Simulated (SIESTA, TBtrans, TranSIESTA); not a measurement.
# Green-function transport: 3 layers of MgO(001) between Au(100) leads

Aim: the current through 3 layers of MgO(001) between Au(100) leads as the bias grows, with the potential solved under bias. The current runs along the third cell vector; the first and last atoms are layers of the leads.

Main program and level: SIESTA 5.4.2, TranSIESTA 5.4.2 and TBtrans 5.4.2; PBE, numerical atomic orbitals (DZP), PseudoDojo norm-conserving files converted to PSML; Green functions with half-infinite leads, in the first sound run; inputs show where later runs differ.

## (1) Set-up

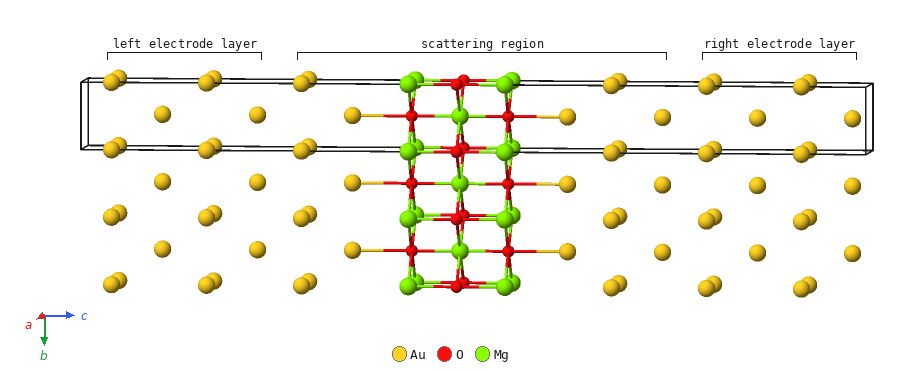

The cell as given, from the side, with the c axis across the page (gold yellow, oxygen red, magnesium green). 1×3×1 cells are drawn. Some periodic images of atoms are drawn too.

The cell holds 19 atoms: 13 Au, 3 O and 3 Mg. Its edges and angles: a = 2.949 Å, b = 2.949 Å, c = 34.460 Å, α = 90.0°, β = 90.0°, γ = 90.0°. Regions: left electrode layer, 4 atoms (4 Au); scattering region, 11 atoms (5 Au, 3 O and 3 Mg); right electrode layer, 4 atoms (4 Au). The structure's axis is c.

As a file:

```cif
data_structure
_symmetry_space_group_name_H-M 'P 1'
_symmetry_Int_Tables_number 1
_cell_length_a 2.9486
_cell_length_b 2.9486
_cell_length_c 34.4600
_cell_angle_alpha 90.000
_cell_angle_beta 90.000
_cell_angle_gamma 90.000
_cell_volume 299.61
loop_
_atom_site_label
_atom_site_type_symbol
_atom_site_fract_x
_atom_site_fract_y
_atom_site_fract_z
_atom_site_occupancy
Au1 Au 0.00000 0.00000 0.03025 1
Au2 Au 0.50000 0.50000 0.09076 1
Au3 Au 0.00000 0.00000 0.15126 1
Au4 Au 0.50000 0.50000 0.21177 1
Au5 Au 0.00000 0.00000 0.27227 1
Au6 Au 0.50000 0.50000 0.33278 1
O7 O 0.50000 0.50000 0.40823 1
Mg8 Mg 0.00000 0.00000 0.40823 1
O9 O 0.00000 0.00000 0.46975 1
Mg10 Mg 0.50000 0.50000 0.46975 1
O11 O 0.50000 0.50000 0.53127 1
Mg12 Mg 0.00000 0.00000 0.53127 1
Au13 Au 0.50000 0.50000 0.60672 1
Au14 Au 0.00000 0.00000 0.66722 1
Au15 Au 0.50000 0.50000 0.72773 1
Au16 Au 0.00000 0.00000 0.78823 1
Au17 Au 0.50000 0.50000 0.84874 1
Au18 Au 0.00000 0.00000 0.90924 1
Au19 Au 0.50000 0.50000 0.96975 1
```

## (2) One principal layer of the lead

First the electrode alone: a periodic run of one principal layer, saved for the self-energies. Its Fermi level is the reference for all that follows.

ELEC.fdf

```
SystemLabel ELEC
NumberOfAtoms 4
NumberOfSpecies 3
%block ChemicalSpeciesLabel
  1 79 Au
  2 8 O
  3 12 Mg
%endblock ChemicalSpeciesLabel
LatticeConstant 1.0 Ang
%block LatticeVectors
  2.948635 0.000000 0.000000
  0.000000 2.948635 0.000000
  0.000000 0.000000 8.340000
%endblock LatticeVectors
AtomicCoordinatesFormat Ang
%block AtomicCoordinatesAndAtomicSpecies
  0.000000 0.000000 1.042500 1
  1.474318 1.474318 3.127500 1
  0.000000 0.000000 5.212500 1
  1.474318 1.474318 7.297500 1
%endblock AtomicCoordinatesAndAtomicSpecies
XC.Functional GGA
XC.Authors PBE
PAO.BasisSize DZP
PAO.EnergyShift 0.01 Ry
PAO.SplitNorm 0.15
Mesh.Cutoff 300 Ry
ElectronicTemperature 300 K
Spin non-polarized
MaxSCFIterations 200
SCF.MustConverge true
SCF.DM.Tolerance 0.0001
SCF.H.Tolerance 0.001 eV
SCF.Mixer.Method Pulay
SCF.Mixer.Weight 0.05
SCF.Mixer.History 10
WriteMullikenPop 1
%block kgrid.MonkhorstPack
  10 0 0 0.0
  0 10 0 0.0
  0 0 12 0.0
%endblock kgrid.MonkhorstPack
Diag.ParallelOverK true
TS.HS.Save true
TS.DE.Save true
```

Started as:

```sh
OMP_NUM_THREADS=1 mpirun -n 8 siesta ELEC.fdf > main.lead.out
```

Output:

```text
[set-up: chosen lines alone; mixer, timer, moment and ruler lines and repeats of a warning are left out throughout]
                           *  WELCOME TO SIESTA  *
reinit: Reading from file ELEC.fdf
reinit: System Label: ELEC
Semicore shell(s) with  8 electrons included in the valence for Au
Semicore shell(s) with  8 electrons included in the valence for Mg
%block PAO.Basis                 # Define Basis set
# WARNING: This information might be incomplete!
Au                    5                    # Species label, number of l-shells
 n=5   0   1                         # n, l, Nzeta
   2.437
   1.000
 n=6   0   2                         # n, l, Nzeta
   6.130      4.444
   1.000      1.000
 n=5   1   1                         # n, l, Nzeta
   2.867
   1.000
 n=6   1   1                         # n, l, Nzeta
   6.130
   1.000
 n=5   2   2                         # n, l, Nzeta
   4.668      3.122
   1.000      1.000
O                     2                    # Species label, number of l-shells
 n=2   0   2                         # n, l, Nzeta
   3.532      2.299
   1.000      1.000
 n=2   1   2 P   1                   # n, l, Nzeta, Polarization, NzetaPol
   4.300      2.782
   1.000      1.000
Mg                    4                    # Species label, number of l-shells
 n=2   0   1                         # n, l, Nzeta
   2.332
   1.000
 n=3   0   2                         # n, l, Nzeta
   7.124      5.248
   1.000      1.000
 n=2   1   1                         # n, l, Nzeta
   2.593
   1.000
 n=3   1   1                         # n, l, Nzeta
   7.124
   1.000
%endblock PAO.Basis
siesta: System type = bulk
initatomlists: Number of atoms, orbitals, and projectors:      4    76   100
redata: Spin configuration                          = none
redata: Mesh Cutoff                                 =   300.0000 Ry
redata: Max. number of SCF Iter                     =      200
Total number of electrons:    76.000000
siesta: k-grid: Number of k-points = 660
Attempting to read DM from file... Failed...
InitMesh: MESH = 32 x 32 x 90 = 92160
InitMesh: Mesh cutoff (required, used) =   300.000   321.851 Ry
[...]
iscf     Eharris(eV)        E_KS(eV)     FreeEng(eV)     dDmax    Ef(eV) dHmax(eV)
   scf:    1   -16092.784867   -16112.467434   -16112.471942  1.787945  0.631340 12.001559
   scf:    2   -16118.298302   -16115.436039   -16115.440260  0.102286  0.353362 10.620249
   scf:    3   -16130.434177   -16125.903196   -16125.906714  0.648263 -1.442355  0.136045
   scf:    4   -16125.871098   -16125.890259   -16125.893683  0.018762 -1.513485  0.258978
   scf:    5   -16125.912508   -16125.904945   -16125.908507  0.017784 -1.565467  0.027566
   scf:    6   -16125.903676   -16125.904481   -16125.908062  0.004289 -1.556071  0.050522
   scf:    7   -16125.905256   -16125.904973   -16125.908539  0.003198 -1.553857  0.006355
   scf:    8   -16125.904980   -16125.904977   -16125.908543  0.000300 -1.554951  0.000699
mix: Pulay -- inversion failed, > SVD [rank/size] 3 / 7
   scf:    9   -16125.904978   -16125.904977   -16125.908543  0.000038 -1.555093  0.000080
SCF Convergence by DM+H criterion
max |DM_out - DM_in|         :     0.0000380481
max |H_out - H_in|      (eV) :     0.0000799936
SCF cycle converged after 9 iterations
[...]
siesta: E_KS(eV) =           -16125.9050
[...]
Max    0.005074    constrained
[...]
siesta: Final energy (eV):
siesta:  Band Struct. =   -2503.349806
siesta:       Kinetic =    4621.134144
siesta:       Hartree =    2960.153385
siesta:         Edftu =       0.000000
siesta:       Eso     =       0.000000
siesta:    Ext. field =       0.000000
siesta:         Exch. =   -2668.231951
siesta:         Corr. =    -164.988900
siesta:     Bulk bias =       0.000000
siesta:   Exch.-corr. =   -2833.220852
siesta:  Ion-electron =  -11011.815154
siesta:       Ion-ion =   -9862.156501
siesta:       Ekinion =       0.000000
siesta: D3 dispersion =       0.000000
siesta:         Total =  -16125.904977
siesta:         Fermi =      -1.555093
[...]
WARNING: BASIS_ENTHALPY and BASIS_HARRIS_ENTHALPY files are deprecated. They will be removed in future releases.
[...]
Mulliken Atomic Populations:
Atom #   charge [q] valence [e]  Species
     1    -0.000000   19.000000  Au
     2     0.000000   19.000000  Au
     3    -0.000000   19.000000  Au
     4     0.000000   19.000000  Au
--------------------
 Total     0.000000
[...]
Job completed
Job completed
```

Elapsed: 9.9 s, on 8 MPI ranks of Arm Neoverse N1, shared host; peak memory 1.3 GiB.

This step gave:

| Item | Value |
| --- | --- |
| free energy | -16125.9085 eV |
| Fermi energy | -1.555 eV |
| orbitals | 76 |
| largest coupling past the next principal layer | 0 eV |

SIESTA lists orbital radii in bohr. The longest on the lead's atoms, 6.13 bohr, is 3.24 Å, so two such orbitals overlap up to 6.49 Å; the nearest atoms of layers two apart are 10.63 Å apart. The projectors of the pseudopotentials let the Hamiltonian reach a little farther than the overlap.

A principal layer may touch only the next one. The stored Hamiltonian has no element past the next layer.

(Part 1 of 5 ends here.)

[Logs are printed without paths, hosts, clocks, repeated set-up lines and the standing remarks that a program may print on its own settings, such as how far it seeks lower states.]

[Hosts, paths, dates, database ids (printed as entryN), source tags and the programs' standing remarks are cut or masked in the printed files.]

[The hand estimate by Mott's formula is printed only where it lies within 25 % of the full integral.]
